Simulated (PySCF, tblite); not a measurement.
# C₉H₅ClO: excited states

What do calculations give for the excited states of C₉H₅ClO (`C#Cc1ccc(Cl)c(=O)cc1`)?

Programs: tblite 0.8.0 and PySCF 2.14.0, with routines of our own; each step states its level. All values are computed. Atoms count from 0.

### 1 The starting structure

16 atoms, charge 0, multiplicity 1; geometry from: force field or distance geometry start.

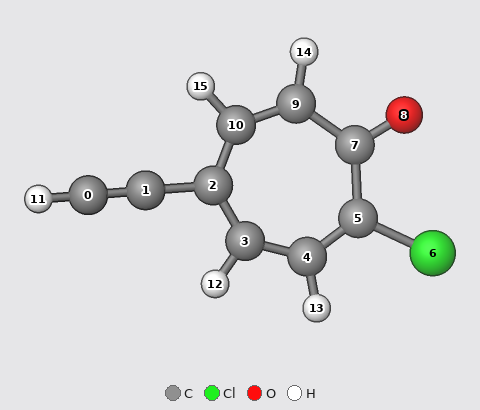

The starting geometry (carbon grey, chlorine green, oxygen red, hydrogen white).

### 2 Geometry optimisation with GFN2-xTB

Job settings and geometry (Å):

```
{"job": {"kind": "relax", "xc": "GFN2-xTB", "basis": "xTB"}, "charge": 0, "multiplicity": 1}
C      3.459900     0.387300    -1.000200
C      2.297100     0.287200    -0.676100
C      0.932900     0.150400    -0.263700
C      0.465700    -1.101500    -0.186000
C     -0.721200    -1.639000     0.159100
C     -1.860500    -1.027100     0.503000
Cl    -3.242300    -2.003600     0.874000
C     -2.023500     0.488300     0.613900
O     -3.106900     0.931200     0.943700
C     -0.978900     1.539900     0.342100
C      0.283500     1.313900    -0.041300
H      4.466700     0.483000    -1.292800
H      1.203400    -1.878000    -0.411800
H     -0.751700    -2.730400     0.121100
H     -1.303500     2.578300     0.471200
H      0.871700     2.229200    -0.167600
```

Run with:

```sh
> OMP_NUM_THREADS=1 python excited_run.py task.json out
```

One launch serves the whole session: the jobs run in the order shown.

Output:

```text
step      E/eV     max force
  0    -824.09248    3.629
  1    -824.36710    2.889
  2    -824.39123    4.185
  3    -824.51436    0.687
  4    -824.56210    0.525
  5    -824.61058    1.007
  6    -824.62960    0.471
  7    -824.64524    0.388
  8    -824.65879    0.508
  9    -824.66431    0.272
 10    -824.66558    0.075
 11    -824.66602    0.086
 12    -824.66645    0.086
 13    -824.66686    0.048
 14    -824.66711    0.041
 15    -824.66727    0.035
 16    -824.66740    0.034
 17    -824.66755    0.031
 18    -824.66772    0.032
 19    -824.66789    0.036
 20    -824.66805    0.035
 21    -824.66822    0.044
 22    -824.66842    0.045
 23    -824.66866    0.054
 24    -824.66895    0.051
 25    -824.66926    0.047
 26    -824.66952    0.039
 27    -824.66969    0.035
 28    -824.66982    0.032
 29    -824.66995    0.032
 30    -824.67010    0.037
 31    -824.67021    0.026
 32    -824.67026    0.017
 33    -824.67027    0.013
 34    -824.67028    0.008
```

Along the way: (not every step is listed)

| step | energy from step 0 (eV) | largest force (eV/Å) |
| --- | --- | --- |
| 0 | 0.0000 | 3.6293 |
| 1 | -0.2746 | 2.8886 |
| 2 | -0.2987 | 4.1846 |
| 3 | -0.4219 | 0.6870 |
| 4 | -0.4696 | 0.5247 |
| 5 | -0.5181 | 1.0072 |
| 6 | -0.5371 | 0.4712 |
| 7 | -0.5528 | 0.3875 |
| 8 | -0.5663 | 0.5078 |
| 10 | -0.5731 | 0.0746 |
| 12 | -0.5740 | 0.0858 |
| 14 | -0.5746 | 0.0408 |
| 16 | -0.5749 | 0.0338 |
| 18 | -0.5752 | 0.0318 |
| 20 | -0.5756 | 0.0354 |
| 22 | -0.5759 | 0.0455 |
| 24 | -0.5765 | 0.0507 |
| 26 | -0.5770 | 0.0394 |
| 28 | -0.5773 | 0.0321 |
| 29 | -0.5775 | 0.0321 |
| 30 | -0.5776 | 0.0367 |
| 31 | -0.5777 | 0.0263 |
| 32 | -0.5778 | 0.0173 |
| 33 | -0.5778 | 0.0129 |
| 34 | -0.5778 | 0.0082 |

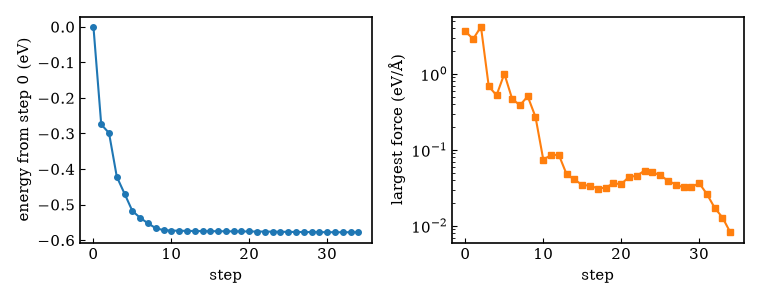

Energy and largest force along the relaxation.

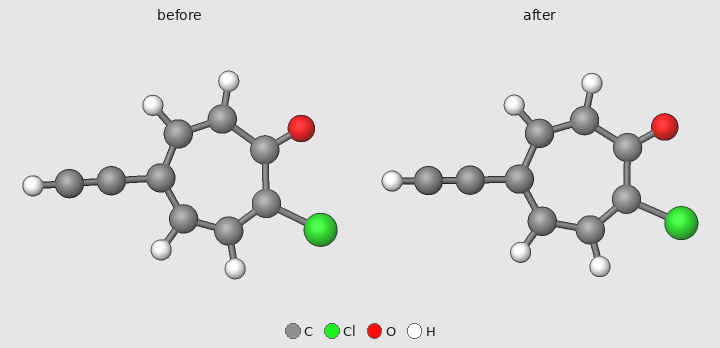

The geometry before (left) and after (right).

Distances of close pairs at the start and the end, largest changes first:

| bond | before (Å) | after (Å) | change (Å) |
| --- | --- | --- | --- |
| C2–C10 | 1.351 | 1.427 | +0.076 |
| C3–C4 | 1.348 | 1.407 | +0.059 |
| C5–C7 | 1.528 | 1.473 | -0.055 |
| C7–C9 | 1.507 | 1.457 | -0.050 |
| C2–C3 | 1.338 | 1.372 | +0.034 |
| C4–C5 | 1.338 | 1.361 | +0.023 |
| C1–C2 | 1.432 | 1.417 | -0.014 |
| C3–H12 | 1.095 | 1.083 | -0.012 |

The next job starts from the end point, and lists it.

### 3 Infrared spectrum with GFN2-xTB

Job settings and geometry (Å):

```
{"job": {"kind": "ir", "xc": "GFN2-xTB", "basis": "xTB"}, "charge": 0, "multiplicity": 1}
C      3.501362     0.450510    -1.011427
C      2.358923     0.281347    -0.681105
C      1.008494     0.097670    -0.291629
C      0.544305    -1.190312    -0.202053
C     -0.738787    -1.641095     0.156841
C     -1.848225    -0.934569     0.508003
Cl    -3.258826    -1.845634     0.887629
C     -2.079266     0.515456     0.627356
O     -3.177300     0.933506     0.962113
C     -1.005325     1.459616     0.347175
C      0.278723     1.296879    -0.035415
H      4.499708     0.594133    -1.300481
H      1.257017    -1.970290    -0.439226
H     -0.858826    -2.717661     0.151908
H     -1.350924     2.478260     0.484246
H      0.861347     2.201129    -0.175346
```

Output:

```text
mode    cm-1     km/mol
  1      31.7      4.67
  2      66.6      0.15
  3     120.4      0.06
  4     192.1      2.37
  5     234.7      2.04
  6     281.6      1.11
  7     300.9      0.03
  8     312.8      0.77
  9     336.5      3.44
 10     409.1      1.18
 11     427.5      1.27
 12     532.3     19.92
 13     558.5      5.33
 14     574.2      0.30
 15     646.4      9.90
 16     659.1      2.94
 17     675.6     18.25
 18     697.0      0.02
 19     733.1      0.17
 20     836.2     46.27
 21     841.3      4.34
 22     892.1      3.43
 23     920.9      4.62
 24     927.7     89.69
 25     954.1      0.31
 26    1121.6     16.62
 27    1182.4      3.95
 28    1212.8      4.72
 29    1266.8      2.27
 30    1327.3      5.45
 31    1355.0     13.38
 32    1410.8      9.17
 33    1491.5     87.44
 34    1573.8     11.81
 35    1616.2      4.64
 36    1646.2    385.43
 37    2245.8      9.87
 38    3039.5      8.64
 39    3054.6     13.29
 40    3057.8     10.02
 41    3067.9      7.94
 42    3394.8     14.25
```

The strongest bands and the atoms that carry them (share of the mass-weighted mode):

| cm⁻¹ | km/mol | atoms |
| --- | --- | --- |
| 532 | 19.9 | O8 25 %, C9 23 % |
| 676 | 18.2 | H11 77 %, C0 10 % |
| 836 | 46.3 | H15 23 %, H14 20 %, C7 13 %, H12 12 % |
| 928 | 89.7 | C5 58 %, C9 13 % |
| 1122 | 16.6 | C7 32 %, C5 16 %, C3 11 % |
| 1492 | 87.4 | C3 33 %, C4 24 %, C2 17 % |
| 1646 | 385.4 | C7 58 %, O8 36 % |
| 3395 | 14.2 | H11 86 %, C0 13 % |

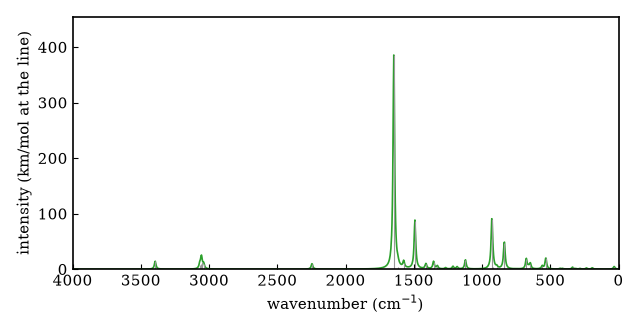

The infrared spectrum from these modes, unscaled. Lines are broadened to a width of 14 cm⁻¹ (Lorentzian).

### 4 Excited states: TDA CAM-B3LYP/def2-SVP

The job, as its differences from that of step 3:

```diff
@@ -1,2 +1,2 @@
-{"job": {"kind": "ir", "xc": "GFN2-xTB", "basis": "xTB"}, "charge": 0, "multiplicity": 1}
+{"job": {"kind": "states", "xc": "CAM-B3LYP", "basis": "def2-SVP", "tda": true, "soc": true, "nstates": 5, "ntriplets": 4, "nquad": 4}, "charge": 0, "multiplicity": 1}
 C      3.501362     0.450510    -1.011427
```

Method: TDA CAM-B3LYP/def2-SVP excited states, vertical, gas phase, spin-orbit mean-field couplings.

Output:

```text
coarse grid: 15584 points
cycle   1  E = -880.2525194766  dE =  2.426e+00  |g| = 9.532e-01  |ddm| = 5.431e+00
cycle   2  E = -877.7825219697  dE =  2.470e+00  |g| = 2.763e+00  |ddm| = 3.605e+00
cycle   3  E = -880.3766928178  dE = -2.594e+00  |g| = 5.370e-01  |ddm| = 3.366e+00
cycle   4  E = -880.4513555367  dE = -7.466e-02  |g| = 2.352e-01  |ddm| = 8.299e-01
cycle   5  E = -880.4627842718  dE = -1.143e-02  |g| = 1.042e-01  |ddm| = 3.961e-01
cycle   6  E = -880.4657195571  dE = -2.935e-03  |g| = 3.411e-02  |ddm| = 1.363e-01
cycle   7  E = -880.4660511978  dE = -3.316e-04  |g| = 1.452e-02  |ddm| = 4.588e-02
cycle   8  E = -880.4661226694  dE = -7.147e-05  |g| = 4.695e-03  |ddm| = 2.340e-02
cycle   9  E = -880.4661350637  dE = -1.239e-05  |g| = 2.185e-03  |ddm| = 1.439e-02
cycle  10  E = -880.4661385026  dE = -3.439e-06  |g| = 7.205e-04  |ddm| = 9.559e-03
final grid: 150688 points
cycle  11  E = -880.6064700921  dE = -3.314e-05  |g| = 3.434e-03  |ddm| = 3.214e-02
cycle  12  E = -880.6064683051  dE =  1.787e-06  |g| = 4.584e-03  |ddm| = 1.010e-02
cycle  13  E = -880.6064731269  dE = -4.822e-06  |g| = 8.921e-04  |ddm| = 6.629e-03
cycle  14  E = -880.6064732811  dE = -1.542e-07  |g| = 1.650e-04  |ddm| = 1.240e-03
cycle  15  E = -880.6064732874  dE = -6.361e-09  |g| = 8.149e-05  |ddm| = 3.155e-04
cycle  16  E = -880.6064732892  dE = -1.779e-09  |g| = 2.763e-05  |ddm| = 1.225e-04
cycle  17  E = -880.6064732895  dE = -2.542e-10  |g| = 9.950e-06  |ddm| = 4.020e-05
converged SCF energy = -880.6064732895

Singlet excitations
state   eV       nm        f     d(h-e)  d(exc)  Lambda  PR(NTO)  |dmu|/D   mu/D   main configurations
  1   3.9106   317.0   0.01780   1.788   3.228   0.391   1.074    3.635    1.133   H-1->L+1 0.49, H-1->L 0.41
  2   3.9121   316.9   0.33496   0.622   3.439   0.793   1.178    1.163    3.426   H->L 0.87
  3   4.1406   299.4   0.00037   2.104   3.314   0.355   1.011    3.234    1.440   H-1->L 0.54, H-1->L+1 0.43
  4   4.5889   270.2   0.07030   0.411   3.437   0.674   1.795    0.864    5.264   H->L+1 0.66, H-2->L 0.27
  5   5.0314   246.4   0.00002   2.168   3.672   0.341   1.019                     H-3->L 0.92

Triplet excitations (Tamm-Dancoff)
state   eV     d(h-e)  d(exc)  Lambda  PR(NTO)   main configurations
  1   2.0290   0.260   3.244   0.824   1.081   H->L 0.94
  2   3.0932   0.144   3.035   0.671   1.198   H->L+1 0.80, H-2->L+1 0.08
  3   3.4394   1.489   2.857   0.416   1.007   H-1->L+1 0.81, H-1->L 0.12
  4   3.9314   2.320   3.519   0.308   1.009   H-1->L 0.84, H-1->L+1 0.12
S1 - T1 = 1.8816 eV

Spin-orbit couplings |<S|Hso|T>| (cm-1)
             T1       T2       T3       T4
S0        0.047    0.135   48.468   13.570
S1       16.013   22.400    1.779    5.591
S2        3.658    5.183    7.342   24.038
S3       16.206   17.921    0.600    0.526
S4        0.024    0.023   17.568   10.874
S5        6.081    3.795    1.910    5.232
T1 sublevels (cm-1): 0.000 0.004 0.004   radiative rates (1/s): 0.0416 4.04e-05 3.57e-05
```

Run time: 48 s. Hardware: 1 thread of INTEL XEON PLATINUM 8581C at 2.10GHz, shared host; peak memory 0.85 GiB.

In short:

| quantity | value |
| --- | --- |
| S1 less T1 | 1.88 eV |

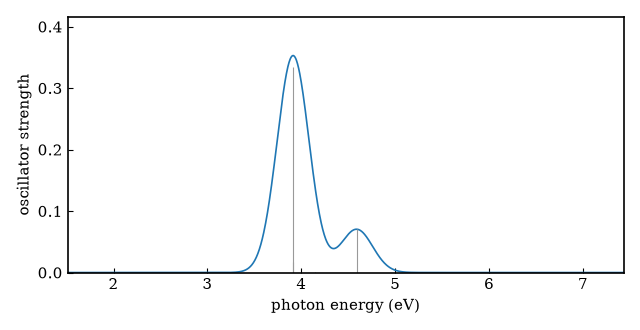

Absorption lines of the singlets. Lines are broadened to a width of 0.40 eV (Gaussian).

The fields below are evaluated on a grid from the run's orbitals.

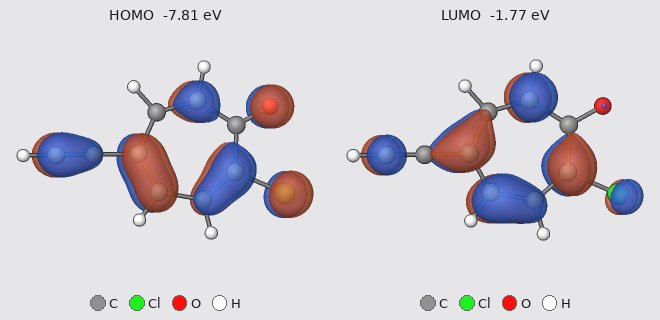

Frontier orbitals at CAM-B3LYP/def2-SVP; each surface holds 70 % of the orbital's density, blue and red mark the sign.

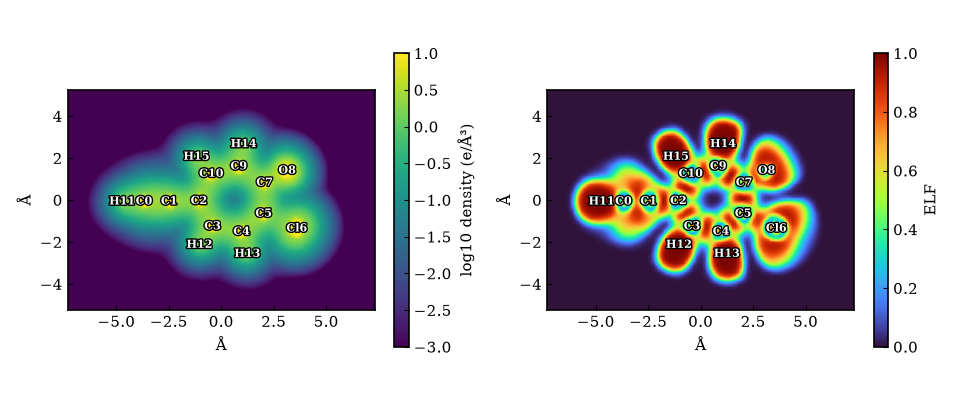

Density (left) and ELF (right) in a plane through or near 16 of the atoms.

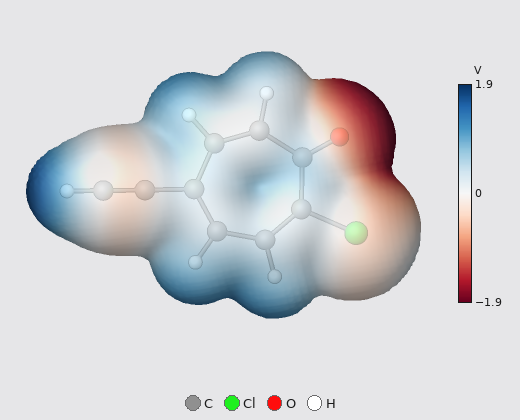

Electrostatic potential on the surface of density 0.002 e/bohr³; red is low, blue high. It runs from -1.90 V near O8 to 1.55 V near H11.

### 5 Results

| quantity | value |
| --- | --- |
| strongest single infrared mode (GFN2-xTB) | 1646 cm⁻¹, 385 km/mol |
| zero-point energy (GFN2-xTB) | 66.1 kcal/mol |
| S1 less T1 (step 4, TDA CAM-B3LYP/def2-SVP) | 1.88 eV |
| potential on the surface of density 0.002 e/bohr³, 1st and 99th percentile | -1.90 V and 1.55 V |

**Reading.** All 42 modes are real, so the xTB geometry is a minimum. The strongest single mode, at 1646 cm⁻¹, moves mainly C7 and O8. Unscaled tight-binding wavenumbers are off by several per cent, some by more. Its intensities can rank the bands wrongly. In step 4 some excited states are degenerate or nearly so. In step 4, the number of triplets below S1 is 3, and the largest singlet-triplet spin-orbit coupling is S0–T3, 48.47 cm⁻¹. At CAM-B3LYP/def2-SVP, counted by nearest atom on the grid, the HOMO lies on O8 14 %; C2, C5 about 14 % each, the LUMO on C5 21 %; C2, C3, C9 about 14 % each.

Hardware used for the timed runs behind this: one thread of Intel Xeon Platinum 8581C. The machines were shared with other jobs.
